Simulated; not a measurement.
# C2N: what a guessed cell relaxes into

The task: take a trial cell of C2N to zero force and stress.

Method: DFT PBE, scalar-relativistic, plane waves, PAW.

### 1 The structure to begin with

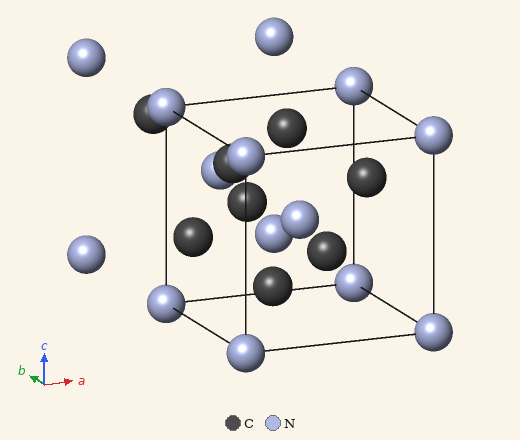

Start, viewed slightly off an axis; carbon dark grey, nitrogen light blue. 1×2×1 cells are drawn. Atoms on the faces are drawn again on the opposite ones.

Structure file:

```cif
data_structure
_symmetry_space_group_name_H-M 'Pn-3m:1'
_symmetry_Int_Tables_number 224
_cell_length_a 4.2857
_cell_length_b 4.2857
_cell_length_c 4.2857
_cell_angle_alpha 90.000
_cell_angle_beta 90.000
_cell_angle_gamma 90.000
_cell_volume 78.71
loop_
_atom_site_label
_atom_site_type_symbol
_atom_site_symmetry_multiplicity
_atom_site_Wyckoff_symbol
_atom_site_fract_x
_atom_site_fract_y
_atom_site_fract_z
_atom_site_occupancy
C1 C 4 b 0.25000 0.25000 0.25000 1
N1 N 2 a 0.00000 0.00000 0.00000 1
```

Recipe of the guess: species swapped into a database cell of Pb2O (Pn-3m, No. 224), with C on the Pb sites and N on the O sites. Lengths come from tabulated atomic sizes and are only a guess.

### 2 Probe: one point on a coarse mesh

Contents of input.yaml:

```yaml
crystal:
  lattice:
    - [4.28567074, 0.0, 0.0]
    - [0.0, 4.28567074, 0.0]
    - [0.0, 0.0, 4.28567074]
  atoms:
    - { symbol: C, position: [0.25, 0.25, 0.25] }
    - { symbol: C, position: [0.75, 0.75, 0.25] }
    - { symbol: C, position: [0.25, 0.75, 0.75] }
    - { symbol: C, position: [0.75, 0.25, 0.75] }
    - { symbol: "N", position: [0.0, 0.0, 0.0] }
    - { symbol: "N", position: [0.5, 0.5, 0.5] }
basis:
  ecutwfc: 420
kpoints:
  mp_grid: { grid: [4, 4, 4] }
hamiltonian:
  xc: pbe
scf:
  occupations: { method: gaussian, width: 0.1 }
  lower_state_search: "off"
output:
  forces: true
  stress: true
  eigenvalues: true
```

Launch:

```console
dft run input.yaml --threads 1 --pin off --max-ram 2560MiB --backend cpu --events-out ev --progress --plain --runs-dir out
```

The log of the run, cut to the lines that bear on the results:

```text
[...]
SCF converged after 6 iterations
Free energy (F): -1745.783463 eV
[...]
E sigma→0 (E₀):  -1745.769001 eV
Entropy (-TS):   -0.028925 eV (-4.821 meV/atom)
Fermi energy:    2.685647 eV
[...]
--- Forces (eV/Å), atoms counted from 1 ---
  atom   1  C      0.00000000     0.00000000    -0.00000000
  atom   2  C      0.00000000    -0.00000000    -0.00000000
  atom   3  C      0.00000000    -0.00000000     0.00000000
  atom   4  C      0.00000000    -0.00000000    -0.00000000
  atom   5  N      0.00000000    -0.00000000     0.00000000
  atom   6  N     -0.00000000    -0.00000000    -0.00000000
[...]
--- Stress (GPa, compression-positive) ---
      -25.596140      -0.000000       0.000000
       -0.000000     -25.596140       0.000000
        0.000000       0.000000     -25.596140
  P = ⅓ Tr σ = -25.5961 GPa (-255.961 kbar)
--- Band table (eV; the first three rows and the last of 10) ---
  k-point 0: bands = ["-13.5956", "-12.1829", "-6.4994", "-6.4994", "-6.4994", "-2.9968", "-2.3767", "-2.3767", "-2.3767", "0.4568", "0.4568", "3.5564", "3.5564", "3.5564", "3.5815", "3.5815", "3.5815", "4.8457", "4.8457"]
[...]
```

It took 2.3 s on 1 thread of Intel Xeon at 2.50GHz (Skylake/Cascade Lake), shared host; peak memory 0.31 GiB.

The probe gives pressure -25.6 GPa, largest force 0.00 eV/Å, gap on this mesh none (metal). A guess like this is first relaxed loosely on the coarse mesh.

### 3 Spin check on a coarse mesh

Contents of input.yaml:

```yaml
crystal:
  lattice:
    - [4.28567074, 0.0, 0.0]
    - [0.0, 4.28567074, 0.0]
    - [0.0, 0.0, 4.28567074]
  atoms:
    - { symbol: C, position: [0.25, 0.25, 0.25], spin: 1.0 }
    - { symbol: C, position: [0.75, 0.75, 0.25], spin: 1.0 }
    - { symbol: C, position: [0.25, 0.75, 0.75], spin: 1.0 }
    - { symbol: C, position: [0.75, 0.25, 0.75], spin: 1.0 }
    - { symbol: "N", position: [0.0, 0.0, 0.0], spin: 1.0 }
    - { symbol: "N", position: [0.5, 0.5, 0.5], spin: 1.0 }
basis:
  ecutwfc: 420
kpoints:
  mp_grid: { grid: [4, 4, 4] }
hamiltonian:
  xc: pbe
scf:
  occupations: { method: gaussian, width: 0.1 }
  lower_state_search: "off"
output:
  forces: true
  stress: true
  eigenvalues: true
  populations: true
magnetization:
  spin_polarized: true
```

Launch:

```console
dft run input.yaml --threads 1 --pin off --max-ram 2560MiB --backend cpu --events-out ev --progress --plain --runs-dir out
```

The log of the run, cut to the lines that bear on the results:

```text
[...]
SCF converged after 19 iterations
Magnetization: -0.0000 μB (13.0000 up, 13.0000 down)
Absolute magnetization: 0.0000 μB (∫|ρ↑−ρ↓|, with the PAW one-centre terms)
Spin contamination: 0.0000 ħ² per cell (⟨S²⟩ above its minimum at these occupations)
[...]
        0.000000      -0.000000     -25.596119
  P = ⅓ Tr σ = -25.5961 GPa (-255.961 kbar)
--- Band table (eV; the first three rows and the last of 20) ---
[... band rows left out ...]
[...]
--- Löwdin populations: 6 sites ---
  site symbol       q [e]    m [muB]
     0      C      3.9716    -0.0000
     1      C      3.9716    -0.0000
     2      C      3.9716    -0.0000
     3      C      3.9716    -0.0000
     4      N      5.0093    -0.0000
     5      N      5.0093    -0.0000
  spilling = 0.003647 (of n_electrons = 26.000000)
```

It took 8.8 s on 1 thread of Intel Xeon at 2.50GHz (Skylake/Cascade Lake), shared host; peak memory 0.33 GiB.

By site:

```
atom  Löwdin electrons
  C1              3.97
  C2              3.97
  C3              3.97
  C4              3.97
  N5              5.01
  N6              5.01
```

The same cell is solved with trial moments on C and N. The largest site moment that stays is 0.00 μB and the cell's total 0.00 μB. The workflow keeps spin only above 0.25 μB on a site, so the next run goes without spin.

(Continued in part 2 of 3.)
